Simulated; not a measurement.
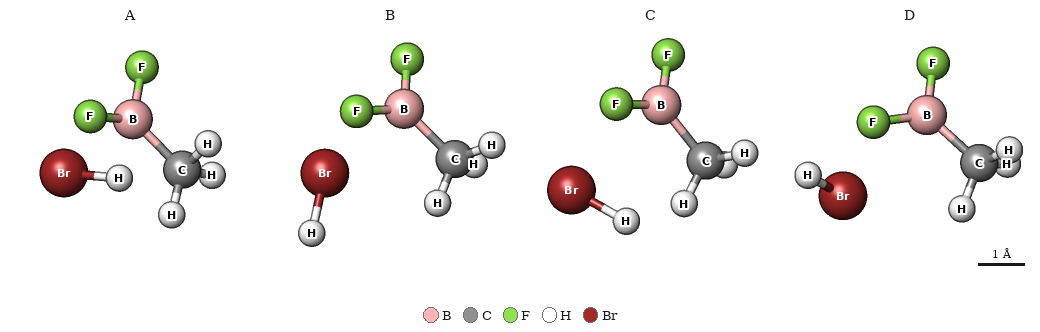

4 geometries from one relaxation of CH$_{4}$BBrF$_{2}$ (started from a transition state, displaced along its imaginary mode), in shuffled order. A ball-and-stick model, seen at a tilt.

Theory: RKS PBE0-D4/def2-TZVP. (force threshold 0.005 eV/Å; at most 200 steps)

> Order the frames from highest to lowest energy.

A, C, B, D. They are steps 0, 11, 45, 85, at +21.9 kcal/mol, +1.34 kcal/mol, +0.53 kcal/mol relative to the last. The atom that moves furthest after the best rigid fit is an H atom (2.00 Å). By element the largest moves are H 2.00 Å, Br 0.73 Å, C 0.45 Å, B 0.34 Å, F 0.30 Å. Among the contacts that change: B–H 1.658 → 3.176 Å, B–Br 2.586 → 3.492 Å, B–F 1.349 → 1.322 Å, B–C 1.540 → 1.553 Å. Among the angles between lasting bonds that change: B–C–H 90.1° → 108.9°, B–C–H 120.0° → 112.1°, B–C–H 119.3° → 111.6°. After 72 accepted moves (85 points after the start) the energy has fallen by 21.9 kcal/mol. The largest force component goes from 2 to 0.0044 eV/Å. The line search rejected the trial steps at points 16, 21, 40, 41, 43, 52, 53, 58 and more of the run, counted from 0. The forces were under the threshold at step 22 (counted from 0), but the run went on from there.

Time and hardware: the PBE0-D4/def2-TZVP run behind this (9 atoms in its input) needed 2.3 min (wall time) on 8 threads of AMD EPYC 7R43. The command was `dft run in.yaml --threads 8 --pin off --events-out ev --progress --plain --max-ram 19148MiB`. The host was shared with other jobs. The program was a development build.
